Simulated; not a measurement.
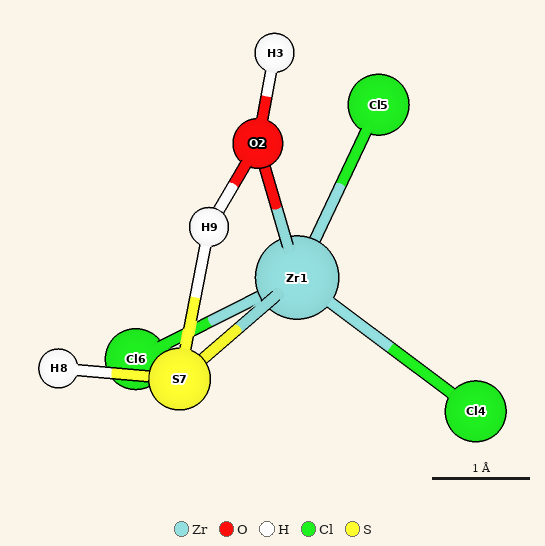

**Figure 1.** The starting structure (ball-and-stick view, seen at a tilt; atoms are numbered from 1 in the order of the input). Sticks mark near contacts. Bond lengths as drawn: Cl–Zr 2.33 to 2.35 Å, H–O 0.97 to 1.24 Å, H–S 1.35 to 1.61 Å, O–Zr 2.08 Å and S–Zr 2.74 Å.

# ZrH₃SCl₃O: molecular dynamics (part 1 of 3)

System: ZrH₃SCl₃O.
Method: RKS PBE0-D4/def2-SVP.

It belongs to a series of runs on one base structure; here: dynamics from the highest image of the converged band. Figures and captions count atoms from 1; the log counts them from 0 in places.

### Input file
```yaml
crystal:
  periodic: [false, false, false]
  atoms:
    - { symbol: Zr, position_ang: [0.169343, -0.35085, -0.085039] }
    - { symbol: O, position_ang: [-0.049815, -0.254589, 1.984395] }
    - { symbol: H, position_ang: [-0.453582, 0.361761, 2.608184] }
    - { symbol: Cl, position_ang: [2.17439, 0.369901, -1.0254] }
    - { symbol: Cl, position_ang: [-1.190788, 1.568167, -0.197864] }
    - { symbol: Cl, position_ang: [-1.025656, -1.880462, -1.388009] }
    - { symbol: S, position_ang: [1.414651, -2.38037, 1.27801] }
    - { symbol: H, position_ang: [0.382847, -3.248372, 1.181613] }
    - { symbol: H, position_ang: [0.617812, -1.285786, 2.14601] }
basis:
  gaussian: { orbitals: def2-SVP }
hamiltonian:
  xc: pbe0
  dispersion: d4
md:
  timestep: 0.5
  n_steps: 200
  ensemble: nve
  temperature: 300.0
  initial_velocities: maxwell_boltzmann
  seed: 5442
```

Hardware: 4 threads of Arm Neoverse V1, 24 GiB of memory available, shared host.

Run as:
```bash
dft run input.yaml --threads 4 --pin off --max-ram 5120MiB --backend cpu --events-out ev --progress --plain --runs-dir out
```

### What the program printed
```
Engine: dft, aarch64-unknown-linux-gnu
Functional definition: PBE0
  parameter a = 0.25
  parameter kappa = 0.804
  parameter beta = 0.06672455060314922
  exchange = (1 - a)*pbe_x(kappa = kappa, mu = beta*pi^2/3) + a*exact_x
  correlation = pbe_c(beta = beta)
1345 factors; integrals over basis functions are off by at most 2.1e-4 eV
mean field evaluation 1: about -51748.2199 eV, gradient 4.8e1 eV
mean field evaluation 2: about -51732.1091 eV, gradient 1.0e2 eV
mean field evaluation 4: about -51752.4842 eV, gradient 4.9e0 eV
mean field evaluation 8: about -51752.5500 eV, gradient 3.1e-1 eV
mean field evaluation 16: about -51752.5503 eV, gradient 3.5e-5 eV
mean field -51752.55025031 eV, -1901.8711425603 hartree, gradient 1.2e-5 eV, S^2 0.000000; 0 other end points of the search recorded, 0 dependent functions left out
the calculation of the forces begins
reference -51752.55031677 eV, -1901.8711450028 hartree; 45, 45 occupied and 87, 87 virtual orbitals, 1345 factors
md step     0: t =     0.00 fs  T =   300.0 K  F+E_penalty+E_count = -51752.86071618 eV  E_kin = 0.271446 eV  conserved = -51752.58927018 eV  (28 SCF iters)
these checks for a lower state are left out or cut short: starts, cluster_reference, orbital_swaps, neighbouring_geometries, increment
1345 factors; integrals over basis functions are off by at most 2.1e-4 eV
mean field -51752.54827910 eV, -1901.8710701197 hartree, gradient 9.7e-6 eV, S^2 0.000000; 0 other end points of the search recorded, 0 dependent functions left out
the calculation of the forces begins
reference -51752.54834556 eV, -1901.8710725621 hartree; 45, 45 occupied and 87, 87 virtual orbitals, 1345 factors
md step     1: t =     0.50 fs  T =   298.0 K  F+E_penalty+E_count = -51752.85884201 eV  E_kin = 0.269601 eV  conserved = -51752.58924094 eV  (29 SCF iters, 3 dispersion substeps)
[... from here on the SCF iterations and repeated set-up lines of each step are left out, up to the last step ...]
md step     2: t =     1.00 fs  T =   292.2 K  F+E_penalty+E_count = -51752.85353827 eV  E_kin = 0.264358 eV  conserved = -51752.58918052 eV  (29 SCF iters, 3 dispersion substeps)
md step     3: t =     1.50 fs  T =   283.6 K  F+E_penalty+E_count = -51752.84571199 eV  E_kin = 0.256603 eV  conserved = -51752.58910857 eV  (29 SCF iters, 3 dispersion substeps)
md step     4: t =     2.00 fs  T =   273.4 K  F+E_penalty+E_count = -51752.83645559 eV  E_kin = 0.247408 eV  conserved = -51752.58904726 eV  (29 SCF iters, 3 dispersion substeps)
md step     5: t =     2.50 fs  T =   262.7 K  F+E_penalty+E_count = -51752.82670845 eV  E_kin = 0.237697 eV  conserved = -51752.58901107 eV  (29 SCF iters, 3 dispersion substeps)
md step     6: t =     3.00 fs  T =   252.0 K  F+E_penalty+E_count = -51752.81703643 eV  E_kin = 0.228036 eV  conserved = -51752.58900091 eV  (29 SCF iters, 3 dispersion substeps)
md step     7: t =     3.50 fs  T =   241.6 K  F+E_penalty+E_count = -51752.80761402 eV  E_kin = 0.218608 eV  conserved = -51752.58900594 eV  (29 SCF iters, 3 dispersion substeps)
md step     8: t =     4.00 fs  T =   231.4 K  F+E_penalty+E_count = -51752.79838022 eV  E_kin = 0.209368 eV  conserved = -51752.58901254 eV  (29 SCF iters, 3 dispersion substeps)
md step     9: t =     4.50 fs  T =   221.3 K  F+E_penalty+E_count = -51752.78925068 eV  E_kin = 0.200240 eV  conserved = -51752.58901044 eV  (29 SCF iters, 3 dispersion substeps)
md step    10: t =     5.00 fs  T =   211.4 K  F+E_penalty+E_count = -51752.78027434 eV  E_kin = 0.191277 eV  conserved = -51752.58899689 eV  (29 SCF iters, 3 dispersion substeps)
md step    11: t =     5.50 fs  T =   201.9 K  F+E_penalty+E_count = -51752.77167357 eV  E_kin = 0.182697 eV  conserved = -51752.58897667 eV  (29 SCF iters, 3 dispersion substeps)
md step    12: t =     6.00 fs  T =   193.2 K  F+E_penalty+E_count = -51752.76377541 eV  E_kin = 0.174819 eV  conserved = -51752.58895677 eV  (29 SCF iters, 3 dispersion substeps)
md step    13: t =     6.50 fs  T =   185.6 K  F+E_penalty+E_count = -51752.75689543 eV  E_kin = 0.167951 eV  conserved = -51752.58894413 eV  (29 SCF iters, 3 dispersion substeps)
md step    14: t =     7.00 fs  T =   179.4 K  F+E_penalty+E_count = -51752.75123245 eV  E_kin = 0.162292 eV  conserved = -51752.58894084 eV  (29 SCF iters, 3 dispersion substeps)
md step    15: t =     7.50 fs  T =   174.5 K  F+E_penalty+E_count = -51752.74683127 eV  E_kin = 0.157886 eV  conserved = -51752.58894543 eV  (29 SCF iters, 3 dispersion substeps)
md step    16: t =     8.00 fs  T =   170.9 K  F+E_penalty+E_count = -51752.74361976 eV  E_kin = 0.154669 eV  conserved = -51752.58895124 eV  (29 SCF iters, 3 dispersion substeps)
md step    17: t =     8.50 fs  T =   168.6 K  F+E_penalty+E_count = -51752.74150684 eV  E_kin = 0.152555 eV  conserved = -51752.58895202 eV  (29 SCF iters, 3 dispersion substeps)
md step    18: t =     9.00 fs  T =   167.5 K  F+E_penalty+E_count = -51752.74047613 eV  E_kin = 0.151530 eV  conserved = -51752.58894623 eV  (29 SCF iters, 3 dispersion substeps)
md step    19: t =     9.50 fs  T =   167.6 K  F+E_penalty+E_count = -51752.74060963 eV  E_kin = 0.151671 eV  conserved = -51752.58893898 eV  (28 SCF iters, 3 dispersion substeps)
md step    20: t =    10.00 fs  T =   169.2 K  F+E_penalty+E_count = -51752.74200684 eV  E_kin = 0.153066 eV  conserved = -51752.58894047 eV  (29 SCF iters, 3 dispersion substeps)
md step    21: t =    10.50 fs  T =   172.0 K  F+E_penalty+E_count = -51752.74463058 eV  E_kin = 0.155671 eV  conserved = -51752.58895909 eV  (29 SCF iters, 3 dispersion substeps)
md step    22: t =    11.00 fs  T =   175.9 K  F+E_penalty+E_count = -51752.74818076 eV  E_kin = 0.159186 eV  conserved = -51752.58899507 eV  (29 SCF iters, 3 dispersion substeps)
md step    23: t =    11.50 fs  T =   180.2 K  F+E_penalty+E_count = -51752.75210182 eV  E_kin = 0.163065 eV  conserved = -51752.58903644 eV  (29 SCF iters, 3 dispersion substeps)
md step    24: t =    12.00 fs  T =   184.2 K  F+E_penalty+E_count = -51752.75576697 eV  E_kin = 0.166703 eV  conserved = -51752.58906408 eV  (29 SCF iters, 3 dispersion substeps)
md step    25: t =    12.50 fs  T =   187.6 K  F+E_penalty+E_count = -51752.75876848 eV  E_kin = 0.169707 eV  conserved = -51752.58906190 eV  (29 SCF iters, 3 dispersion substeps)
md step    26: t =    13.00 fs  T =   190.3 K  F+E_penalty+E_count = -51752.76117064 eV  E_kin = 0.172147 eV  conserved = -51752.58902373 eV  (29 SCF iters, 3 dispersion substeps)
md step    27: t =    13.50 fs  T =   193.0 K  F+E_penalty+E_count = -51752.76360204 eV  E_kin = 0.174645 eV  conserved = -51752.58895753 eV  (29 SCF iters, 3 dispersion substeps)
md step    28: t =    14.00 fs  T =   197.0 K  F+E_penalty+E_count = -51752.76713244 eV  E_kin = 0.178250 eV  conserved = -51752.58888217 eV  (29 SCF iters, 3 dispersion substeps)
md step    29: t =    14.50 fs  T =   203.5 K  F+E_penalty+E_count = -51752.77297540 eV  E_kin = 0.184153 eV  conserved = -51752.58882227 eV  (29 SCF iters, 3 dispersion substeps)
md step    30: t =    15.00 fs  T =   213.6 K  F+E_penalty+E_count = -51752.78210844 eV  E_kin = 0.193307 eV  conserved = -51752.58880107 eV  (30 SCF iters, 3 dispersion substeps)
md step    31: t =    15.50 fs  T =   227.8 K  F+E_penalty+E_count = -51752.79491770 eV  E_kin = 0.206082 eV  conserved = -51752.58883567 eV  (31 SCF iters, 3 dispersion substeps)
md step    32: t =    16.00 fs  T =   245.4 K  F+E_penalty+E_count = -51752.81094491 eV  E_kin = 0.222010 eV  conserved = -51752.58893505 eV  (29 SCF iters, 3 dispersion substeps)
md step    33: t =    16.50 fs  T =   264.9 K  F+E_penalty+E_count = -51752.82877282 eV  E_kin = 0.239673 eV  conserved = -51752.58909958 eV  (30 SCF iters, 3 dispersion substeps)
md step    34: t =    17.00 fs  T =   283.7 K  F+E_penalty+E_count = -51752.84605752 eV  E_kin = 0.256738 eV  conserved = -51752.58931922 eV  (30 SCF iters, 3 dispersion substeps)
md step    35: t =    17.50 fs  T =   298.6 K  F+E_penalty+E_count = -51752.85973588 eV  E_kin = 0.270170 eV  conserved = -51752.58956543 eV  (30 SCF iters, 3 dispersion substeps)
md step    36: t =    18.00 fs  T =   305.9 K  F+E_penalty+E_count = -51752.86651750 eV  E_kin = 0.276739 eV  conserved = -51752.58977801 eV  (29 SCF iters, 3 dispersion substeps)
md step    37: t =    18.50 fs  T =   302.8 K  F+E_penalty+E_count = -51752.86383420 eV  E_kin = 0.273976 eV  conserved = -51752.58985845 eV  (29 SCF iters, 3 dispersion substeps)
md step    38: t =    19.00 fs  T =   289.1 K  F+E_penalty+E_count = -51752.85127749 eV  E_kin = 0.261573 eV  conserved = -51752.58970453 eV  (29 SCF iters, 3 dispersion substeps)
md step    39: t =    19.50 fs  T =   268.2 K  F+E_penalty+E_count = -51752.83196518 eV  E_kin = 0.242662 eV  conserved = -51752.58930274 eV  (27 SCF iters, 3 dispersion substeps)
md step    40: t =    20.00 fs  T =   247.2 K  F+E_penalty+E_count = -51752.81249777 eV  E_kin = 0.223674 eV  conserved = -51752.58882349 eV  (29 SCF iters, 3 dispersion substeps)
md step    41: t =    20.50 fs  T =   234.0 K  F+E_penalty+E_count = -51752.80028979 eV  E_kin = 0.211719 eV  conserved = -51752.58857121 eV  (29 SCF iters, 3 dispersion substeps)
md step    42: t =    21.00 fs  T =   232.5 K  F+E_penalty+E_count = -51752.79915013 eV  E_kin = 0.210405 eV  conserved = -51752.58874507 eV  (29 SCF iters, 3 dispersion substeps)
md step    43: t =    21.50 fs  T =   240.1 K  F+E_penalty+E_count = -51752.80649851 eV  E_kin = 0.217262 eV  conserved = -51752.58923675 eV  (29 SCF iters, 3 dispersion substeps)
md step    44: t =    22.00 fs  T =   248.9 K  F+E_penalty+E_count = -51752.81496335 eV  E_kin = 0.225242 eV  conserved = -51752.58972115 eV  (29 SCF iters, 3 dispersion substeps)
md step    45: t =    22.50 fs  T =   251.1 K  F+E_penalty+E_count = -51752.81711692 eV  E_kin = 0.227186 eV  conserved = -51752.58993068 eV  (30 SCF iters, 3 dispersion substeps)
md step    46: t =    23.00 fs  T =   242.8 K  F+E_penalty+E_count = -51752.80951218 eV  E_kin = 0.219700 eV  conserved = -51752.58981209 eV  (29 SCF iters, 3 dispersion substeps)
md step    47: t =    23.50 fs  T =   225.7 K  F+E_penalty+E_count = -51752.79366852 eV  E_kin = 0.204190 eV  conserved = -51752.58947824 eV  (30 SCF iters, 3 dispersion substeps)
md step    48: t =    24.00 fs  T =   205.0 K  F+E_penalty+E_count = -51752.77453240 eV  E_kin = 0.185448 eV  conserved = -51752.58908426 eV  (30 SCF iters, 3 dispersion substeps)
md step    49: t =    24.50 fs  T =   187.2 K  F+E_penalty+E_count = -51752.75815205 eV  E_kin = 0.169404 eV  conserved = -51752.58874847 eV  (29 SCF iters, 3 dispersion substeps)
md step    50: t =    25.00 fs  T =   178.2 K  F+E_penalty+E_count = -51752.74979291 eV  E_kin = 0.161257 eV  conserved = -51752.58853588 eV  (31 SCF iters, 3 dispersion substeps)
md step    51: t =    25.50 fs  T =   181.6 K  F+E_penalty+E_count = -51752.75283065 eV  E_kin = 0.164356 eV  conserved = -51752.58847474 eV  (25 SCF iters, 3 dispersion substeps)
md step    52: t =    26.00 fs  T =   198.6 K  F+E_penalty+E_count = -51752.76824164 eV  E_kin = 0.179667 eV  conserved = -51752.58857436 eV  (25 SCF iters, 3 dispersion substeps)
md step    53: t =    26.50 fs  T =   227.2 K  F+E_penalty+E_count = -51752.79443253 eV  E_kin = 0.205598 eV  conserved = -51752.58883444 eV  (29 SCF iters, 3 dispersion substeps)
md step    54: t =    27.00 fs  T =   263.1 K  F+E_penalty+E_count = -51752.82730035 eV  E_kin = 0.238068 eV  conserved = -51752.58923203 eV  (29 SCF iters, 3 dispersion substeps)
md step    55: t =    27.50 fs  T =   299.5 K  F+E_penalty+E_count = -51752.86069922 eV  E_kin = 0.271006 eV  conserved = -51752.58969350 eV  (29 SCF iters, 3 dispersion substeps)
md step    56: t =    28.00 fs  T =   329.0 K  F+E_penalty+E_count = -51752.88771286 eV  E_kin = 0.297644 eV  conserved = -51752.59006887 eV  (29 SCF iters, 3 dispersion substeps)
md step    57: t =    28.50 fs  T =   345.8 K  F+E_penalty+E_count = -51752.90304085 eV  E_kin = 0.312887 eV  conserved = -51752.59015389 eV  (29 SCF iters, 3 dispersion substeps)
md step    58: t =    29.00 fs  T =   349.5 K  F+E_penalty+E_count = -51752.90601362 eV  E_kin = 0.316197 eV  conserved = -51752.58981618 eV  (27 SCF iters, 3 dispersion substeps)
md step    59: t =    29.50 fs  T =   346.1 K  F+E_penalty+E_count = -51752.90230154 eV  E_kin = 0.313121 eV  conserved = -51752.58918094 eV  (29 SCF iters, 3 dispersion substeps)
md step    60: t =    30.00 fs  T =   346.0 K  F+E_penalty+E_count = -51752.90175103 eV  E_kin = 0.313090 eV  conserved = -51752.58866135 eV  (29 SCF iters, 3 dispersion substeps)
md step    61: t =    30.50 fs  T =   357.6 K  F+E_penalty+E_count = -51752.91220517 eV  E_kin = 0.323550 eV  conserved = -51752.58865504 eV  (29 SCF iters, 3 dispersion substeps)
md step    62: t =    31.00 fs  T =   380.8 K  F+E_penalty+E_count = -51752.93375243 eV  E_kin = 0.344594 eV  conserved = -51752.58915836 eV  (29 SCF iters, 3 dispersion substeps)
md step    63: t =    31.50 fs  T =   407.8 K  F+E_penalty+E_count = -51752.95875030 eV  E_kin = 0.368971 eV  conserved = -51752.58977966 eV  (29 SCF iters, 3 dispersion substeps)
md step    64: t =    32.00 fs  T =   428.1 K  F+E_penalty+E_count = -51752.97745801 eV  E_kin = 0.387330 eV  conserved = -51752.59012755 eV  (29 SCF iters, 3 dispersion substeps)
md step    65: t =    32.50 fs  T =   435.2 K  F+E_penalty+E_count = -51752.98390914 eV  E_kin = 0.393820 eV  conserved = -51752.59008909 eV  (29 SCF iters, 3 dispersion substeps)
md step    66: t =    33.00 fs  T =   429.0 K  F+E_penalty+E_count = -51752.97792007 eV  E_kin = 0.388135 eV  conserved = -51752.58978497 eV  (29 SCF iters, 3 dispersion substeps)
md step    67: t =    33.50 fs  T =   413.5 K  F+E_penalty+E_count = -51752.96356420 eV  E_kin = 0.374169 eV  conserved = -51752.58939568 eV  (29 SCF iters, 3 dispersion substeps)
md step    68: t =    34.00 fs  T =   395.1 K  F+E_penalty+E_count = -51752.94653212 eV  E_kin = 0.357482 eV  conserved = -51752.58904984 eV  (29 SCF iters, 3 dispersion substeps)
md step    69: t =    34.50 fs  T =   379.4 K  F+E_penalty+E_count = -51752.93209794 eV  E_kin = 0.343293 eV  conserved = -51752.58880540 eV  (29 SCF iters, 3 dispersion substeps)
md step    70: t =    35.00 fs  T =   370.7 K  F+E_penalty+E_count = -51752.92409318 eV  E_kin = 0.335417 eV  conserved = -51752.58867627 eV  (29 SCF iters, 3 dispersion substeps)
md step    71: t =    35.50 fs  T =   371.3 K  F+E_penalty+E_count = -51752.92458285 eV  E_kin = 0.335925 eV  conserved = -51752.58865827 eV  (29 SCF iters, 3 dispersion substeps)
md step    72: t =    36.00 fs  T =   381.4 K  F+E_penalty+E_count = -51752.93385599 eV  E_kin = 0.345110 eV  conserved = -51752.58874604 eV  (30 SCF iters, 3 dispersion substeps)
md step    73: t =    36.50 fs  T =   399.6 K  F+E_penalty+E_count = -51752.95049364 eV  E_kin = 0.361558 eV  conserved = -51752.58893554 eV  (29 SCF iters, 3 dispersion substeps)
md step    74: t =    37.00 fs  T =   422.5 K  F+E_penalty+E_count = -51752.97147672 eV  E_kin = 0.382264 eV  conserved = -51752.58921322 eV  (29 SCF iters, 3 dispersion substeps)
md step    75: t =    37.50 fs  T =   445.3 K  F+E_penalty+E_count = -51752.99247184 eV  E_kin = 0.402932 eV  conserved = -51752.58953935 eV  (29 SCF iters, 3 dispersion substeps)
md step    76: t =    38.00 fs  T =   462.8 K  F+E_penalty+E_count = -51753.00855438 eV  E_kin = 0.418729 eV  conserved = -51752.58982587 eV  (30 SCF iters, 3 dispersion substeps)
md step    77: t =    38.50 fs  T =   470.5 K  F+E_penalty+E_count = -51753.01565547 eV  E_kin = 0.425724 eV  conserved = -51752.58993131 eV  (28 SCF iters, 3 dispersion substeps)
md step    78: t =    39.00 fs  T =   467.5 K  F+E_penalty+E_count = -51753.01270109 eV  E_kin = 0.422984 eV  conserved = -51752.58971710 eV  (30 SCF iters, 3 dispersion substeps)
md step    79: t =    39.50 fs  T =   457.9 K  F+E_penalty+E_count = -51753.00351557 eV  E_kin = 0.414332 eV  conserved = -51752.58918325 eV  (31 SCF iters, 3 dispersion substeps)
md step    80: t =    40.00 fs  T =   450.8 K  F+E_penalty+E_count = -51752.99651420 eV  E_kin = 0.407924 eV  conserved = -51752.58859061 eV  (29 SCF iters, 3 dispersion substeps)
md step    81: t =    40.50 fs  T =   455.6 K  F+E_penalty+E_count = -51753.00063492 eV  E_kin = 0.412272 eV  conserved = -51752.58836245 eV  (29 SCF iters, 3 dispersion substeps)
md step    82: t =    41.00 fs  T =   475.7 K  F+E_penalty+E_count = -51753.01917379 eV  E_kin = 0.430443 eV  conserved = -51752.58873072 eV  (29 SCF iters, 3 dispersion substeps)
md step    83: t =    41.50 fs  T =   505.2 K  F+E_penalty+E_count = -51753.04655574 eV  E_kin = 0.457070 eV  conserved = -51752.58948531 eV  (29 SCF iters, 3 dispersion substeps)
md step    84: t =    42.00 fs  T =   531.9 K  F+E_penalty+E_count = -51753.07141991 eV  E_kin = 0.481259 eV  conserved = -51752.59016044 eV  (29 SCF iters, 5 dispersion substeps)
md step    85: t =    42.50 fs  T =   544.9 K  F+E_penalty+E_count = -51753.08342888 eV  E_kin = 0.493003 eV  conserved = -51752.59042636 eV  (29 SCF iters, 5 dispersion substeps)
md step    86: t =    43.00 fs  T =   539.4 K  F+E_penalty+E_count = -51753.07829979 eV  E_kin = 0.488044 eV  conserved = -51752.59025562 eV  (30 SCF iters, 5 dispersion substeps)
```

Run time: the PBE0-D4/def2-SVP dynamics run behind this (9 atoms in its input) needed 11 min (wall time) on 4 threads of Arm Neoverse V1. The machine was shared, so the time is rough. The program was a development build.
